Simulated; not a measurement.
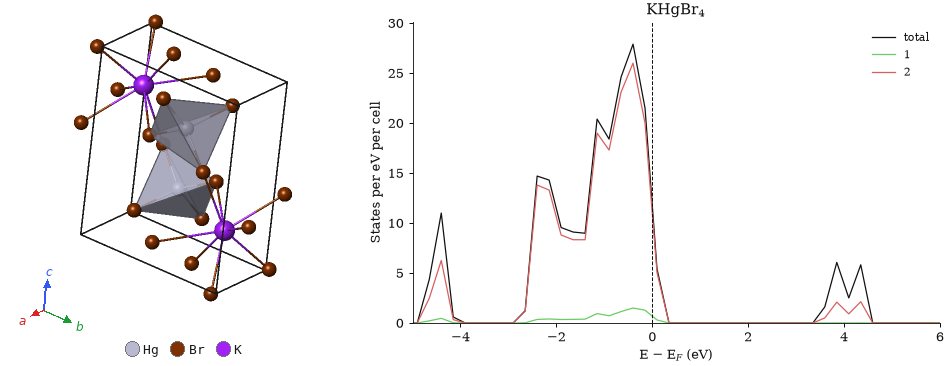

Density of states, beside the structure. Energies are counted from the Fermi level. The partial curves are projected on Löwdin-orthogonalised atomic shells.

Calculation on KHgBr₄, space group P1 (No. 1), 12 atoms in the cell.

Computed with an electronic-structure code: DFT with PBE, PAW plane waves, no spin polarisation, 3×3×3 k mesh, 420 eV cutoff, Fermi-Dirac smearing of 0.1 eV.

Assign each number in the legend. The candidates: Br 4p, Hg 5d.

1 is Hg 5d; 2 is Br 4p.

Metal or insulator, and how many states lie at the Fermi level?

It is a metal. The density of states at the Fermi level isn't well fixed here: it changes fast, and within 0.3 eV it runs from 1.1 to 25 per eV and cell.

The structure was built from a prototype or by substitution, so it need not be a known phase. The atoms aren't at rest in this cell (largest force 3.3 eV/Å), so the relaxed material can differ. The cell is at 6 GPa in this functional. Spin-orbit coupling is left out, which matters for Hg.

Timing: the run behind this (12 atoms in its input) took 74 s on 2 threads (processor not recorded). The program was a development build.
